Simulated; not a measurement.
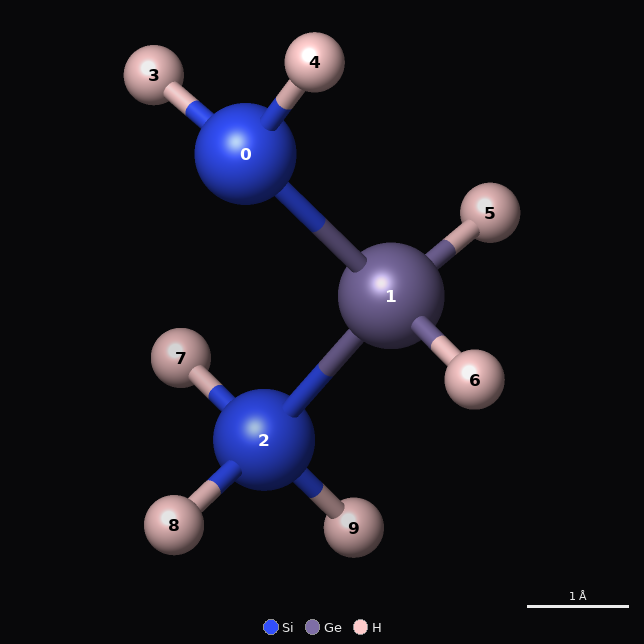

The structure as it stands in the input. Atoms are numbered from 0, in the order of the input.

Input:

```yaml
crystal:
  periodic: [false, false, false]
  atoms:
    - {symbol: Si, position_ang: [-1.908221, 0.629550, -0.839583]}
    - {symbol: Ge, position_ang: [0.377695, 0.792847, -0.230007]}
    - {symbol: Si, position_ang: [1.004393, -1.091599, 1.079714]}
    - {symbol: H, position_ang: [-2.226231, -0.640326, -1.549408]}
    - {symbol: H, position_ang: [-2.419896, 1.784907, -1.627840]}
    - {symbol: H, position_ang: [1.277414, 0.879585, -1.481889]}
    - {symbol: H, position_ang: [0.581690, 2.087882, 0.577387]}
    - {symbol: H, position_ang: [0.764513, -2.337999, 0.305568]}
    - {symbol: H, position_ang: [0.188437, -1.133464, 2.321453]}
    - {symbol: H, position_ang: [2.443206, -1.022484, 1.447605]}
basis:
  gaussian: {orbitals: def2-SVP}
magnetization: {spin_polarized: false, initial_magnetization: 1}
hamiltonian: {xc: {name: PBE}, dispersion: d4}
md: {timestep: 0.5 fs, n_steps: 50, ensemble: nve, temperature: 700, initial_velocities: maxwell_boltzmann, seed: 390}
```

Command:

```sh
dft run in.yaml --threads 4 --pin off --events-out ev --progress --plain --max-ram 10444MiB
```

Result (its end):

```
mean field -72356.54578565 eV, -2659.0540125943 hartree, gradient 7.7e-6 eV, S^2 0.750000; 1 other end points of the search recorded, 0 dependent functions left out
the calculation of the forces begins
reference -72356.54582654 eV, -2659.0540140970 hartree; 34, 33 occupied and 69, 70 virtual orbitals, 1149 factors
md step    50: t =    25.00 fs  T =   496.8 K  F+E_penalty+E_count = -72356.77295565 eV  E_kin = 0.513721 eV  conserved = -72356.25923418 eV  (30 SCF iters, 3 dispersion substeps)
Total energy: -72356.77299654 eV, -2659.0623624405 hartree
Atom 0 at    -1.894876     0.695178    -0.888830 Å, force    -1.277912     0.977845    -0.571407 eV/Å
Atom 1 at     0.327410     0.748783    -0.214538 Å, force     1.427840     0.351777    -1.033964 eV/Å
Atom 2 at     1.104034    -1.065742     1.114385 Å, force    -0.083295    -0.096078     0.332661 eV/Å
Atom 3 at    -2.153690    -0.117379    -2.137152 Å, force     0.144838    -0.184945     0.127257 eV/Å
Atom 4 at    -2.472518     2.115129    -1.275875 Å, force     0.425675    -0.795979     0.416777 eV/Å
Atom 5 at     1.152633     0.574109    -1.609779 Å, force    -0.398126    -0.059284     0.641880 eV/Å
Atom 6 at     0.815952     2.193880     0.156466 Å, force    -0.237855    -0.261295     0.285099 eV/Å
Atom 7 at     0.903962    -2.309581     0.313182 Å, force     0.021564    -0.141832    -0.208646 eV/Å
Atom 8 at     0.275076    -1.259190     2.357253 Å, force     0.061238     0.128909     0.044915 eV/Å
Atom 9 at     2.562879    -0.952876     1.480293 Å, force    -0.083966     0.080882    -0.034572 eV/Å
Dipole moment:     0.053463    -0.031687     0.102937 e Å
```

Self-consistency was reached.

Cost: the run behind this (10 atoms in its input) took 66 s on 4 threads of Arm Neoverse V2. The host was shared, so the time is rough. The program was a development build.
